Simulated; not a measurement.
# Atomic calculation, with input and output: Hs

System: the neutral hassium atom in the configuration [Rn] 5f14 6d6 7s2 (high spin). It sits in a hard spherical wall of radius 5 bohr.
Method: scalar-relativistic Kohn-Sham, LDA (Slater exchange, Perdew-Wang correlation), spin-polarised, spherical densities, point nucleus (the in-house radial solver).

## Key numbers

```
                       quantity                      value
                        outcome                  converged
                   total energy        −42604.3797 hartree
                 kinetic energy         55419.6351 hartree
        electron–nucleus energy       −112758.7135 hartree
                 Hartree energy         15352.5414 hartree
    exchange–correlation energy        −617.842753 hartree
radius at density 0.001 e/bohr³                  4.24 bohr
           pressure on the wall                   17.1 GPa
                 SCF iterations                         13
                       hardware  1 CPU thread, shared host
```

## Input file
```
Z 108
configuration [Rn] 5f14 6d6 7s2 7p0 6f0 7d0
relativity scalar-relativistic
functional lda,pw
spin polarised
nucleus point
wall 5 bohr
c 137.035999084
```

Energies in input and log are in hartree, lengths in bohr.

## Log
```
1s      1   1.0000       -6432.20731969
2s      1   1.0000       -1286.27892799
2p      1   3.0000        -985.40912217
3s      1   1.0000        -340.73370998
3p      1   3.0000        -260.16824442
3d      1   5.0000        -208.54822050
4s      1   1.0000         -94.98173208
4p      1   3.0000         -68.93214095
4d      1   5.0000         -49.28265821
4f      1   7.0000         -30.46247764
5s      1   1.0000         -23.50144934
5p      1   3.0000         -14.92484513
5d      1   5.0000          -7.90451709
5f      1   7.0000          -1.47887958
6s      1   1.0000          -3.80208972
6p      1   3.0000          -1.66570457
6d      1   5.0000          -0.13726213
7s      1   1.0000          -0.22818773
7p      1   0.0000           0.14628687
6f      1   0.0000           0.60939292
7d      1   0.0000           0.64210888
1s      2   1.0000       -6432.20731534
2s      2   1.0000       -1286.27539651
2p      2   3.0000        -985.40581487
3s      2   1.0000        -340.73204167
3p      2   3.0000        -260.16655857
3d      2   5.0000        -208.54563547
4s      2   1.0000         -94.97866535
4p      2   3.0000         -68.92916566
4d      2   5.0000         -49.27925032
4f      2   7.0000         -30.45927033
5s      2   1.0000         -23.49482748
5p      2   3.0000         -14.91855326
5d      2   5.0000          -7.89739215
5f      2   7.0000          -1.46277687
6s      2   1.0000          -3.77056759
6p      2   3.0000          -1.60971741
6d      2   1.0000          -0.06793880
7s      2   1.0000          -0.16981574
7p      2   0.0000           0.18665963
6f      2   0.0000           0.65014147
7d      2   0.0000           0.67593076
Etot -42604.37966830508
Ekin 55419.635125655725
Encl -112758.71345272279
Eh 15352.541411778373
Exc -617.842753016391
err 1.8709064017065195e-08
it 13
```

## Orbitals

| orbital | occupation | energy (eV) | ⟨r⟩ (bohr) | outer maximum (bohr) |
| --- | --- | --- | --- | --- |
| 1s up | 1 | −175029.3 | 0.01045 | 0.00575 |
| 1s down | 1 | −175029.3 | 0.01045 | 0.00575 |
| 2s up | 1 | −35001.4 | 0.04389 | 0.0366 |
| 2s down | 1 | −35001.3 | 0.04389 | 0.0366 |
| 2p up | 3 | −26814.3 | 0.04360 | 0.0335 |
| 2p down | 3 | −26814.3 | 0.04360 | 0.0335 |
| 3s up | 1 | −9271.8 | 0.1143 | 0.106 |
| 3s down | 1 | −9271.8 | 0.1143 | 0.106 |
| 3p up | 3 | −7079.5 | 0.1232 | 0.113 |
| 3p down | 3 | −7079.5 | 0.1232 | 0.113 |
| 3d up | 5 | −5674.9 | 0.1133 | 0.0936 |
| 3d down | 5 | −5674.8 | 0.1133 | 0.0936 |
| 4s up | 1 | −2584.6 | 0.2443 | 0.234 |
| 4s down | 1 | −2584.5 | 0.2443 | 0.234 |
| 4p up | 3 | −1875.7 | 0.2722 | 0.260 |
| 4p down | 3 | −1875.7 | 0.2722 | 0.260 |
| 4d up | 5 | −1341.0 | 0.2810 | 0.262 |
| 4d down | 5 | −1341.0 | 0.2810 | 0.263 |
| 4f up | 7 | −828.926 | 0.2680 | 0.222 |
| 4f down | 7 | −828.839 | 0.2680 | 0.222 |
| 5s up | 1 | −639.507 | 0.4857 | 0.469 |
| 5s down | 1 | −639.327 | 0.4857 | 0.469 |
| 5p up | 3 | −406.126 | 0.5601 | 0.535 |
| 5p down | 3 | −405.955 | 0.5600 | 0.535 |
| 5d up | 5 | −215.093 | 0.6371 | 0.590 |
| 5d down | 5 | −214.899 | 0.6368 | 0.590 |
| 6s up | 1 | −103.460 | 1.023 | 0.950 |
| 6s down | 1 | −102.602 | 1.019 | 0.948 |
| 6p up | 3 | −45.326 | 1.301 | 1.16 |
| 6p down | 3 | −43.803 | 1.293 | 1.16 |
| 5f up | 7 | −40.242 | 0.8046 | 0.670 |
| 5f down | 7 | −39.804 | 0.8006 | 0.670 |
| 7s up | 1 | −6.209 | 2.513 | 2.31 |
| 7s down | 1 | −4.621 | 2.549 | 2.35 |
| 6d up | 5 | −3.735 | 1.986 | 1.61 |
| 6d down | 1 | −1.849 | 2.010 | 1.60 |
| 7p up | 0 | 3.981 | 2.959 | 2.99 |
| 7p down | 0 | 5.079 | 2.990 | 3.04 |
| 6f up | 0 | 16.582 | 3.080 | 3.19 |
| 7d up | 0 | 17.473 | 3.053 | 3.59 |
| 6f down | 0 | 17.691 | 3.122 | 3.25 |
| 7d down | 0 | 18.393 | 3.045 | 3.61 |

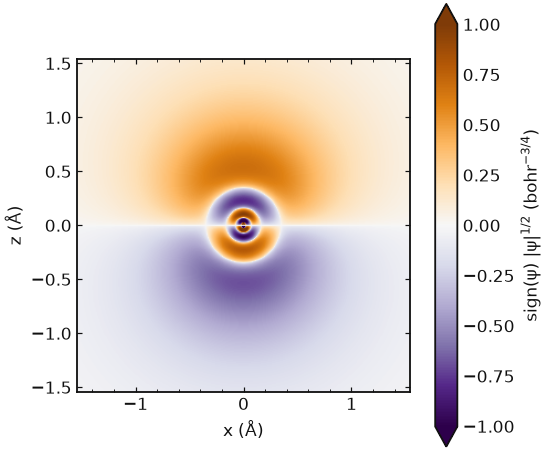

The 6p(z) orbital of down spin. In the xz plane through the nucleus, the colour gives the signed square root of ψ. (1 bohr = 0.529 Å.) The radial function comes from the spherical calculation and is multiplied by a real spherical harmonic; the overall sign is chosen so that the largest lobe of P(r) is positive; at the scalar-relativistic level it is the large component. It has the nodal plane xy and 4 radial nodes, at r = 0.0478, 0.135, 0.304 and 0.658 bohr; only the outer 3 can be made out at this scale. The outermost maximum of P² lies at 1.16 bohr, ⟨r⟩ = 1.29 bohr, 90 % of the charge lies within 1.86 bohr, and the eigenvalue is −43.8 eV, with 3 electrons in the shell for this spin.

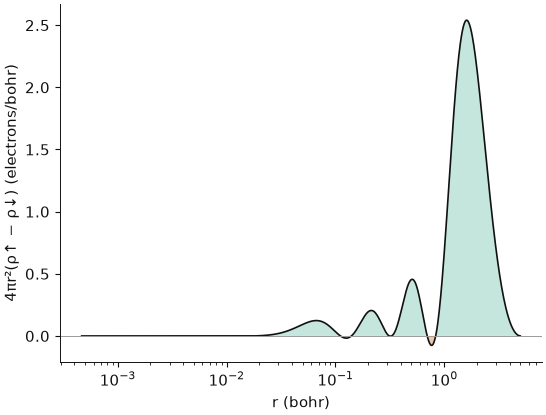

The radial spin density. The curve integrates to 4 unpaired electrons, held by 6d (+4). Its largest value, 2.54 electrons/bohr, lies near r = 1.6 bohr. Regions of the opposite sign hold 0.0072 electrons in all, from the polarisation of filled shells.

The run behind this needed 0.36 s on one thread (processor not recorded).
